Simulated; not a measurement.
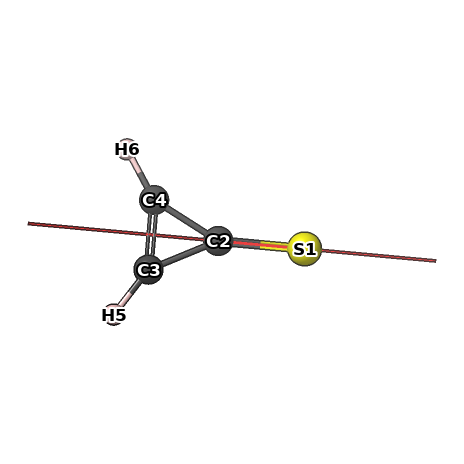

A line through the centre of mass is drawn in. Depth is shown by fading: the farther an atom, the more it takes the colour of the background. The computed structure is the end point of a PBE0-D4/def2-TZVP optimisation. No frequency run is at hand to confirm it as a minimum.

Is the line a proper rotation axis of the structure, and of what order?

Yes, a C2 axis. A turn by 180° leaves S1, C2 in place and moves C3 ↔ C4; H5 ↔ H6. The point group is C2v.

Cost: the PBE0-D4/def2-TZVP relaxation behind this (6 atoms in its input) needed 16 s of wall time on 2 threads of Intel Xeon Platinum 8259CL. The host was shared, so the time is rough. The program was a development build.
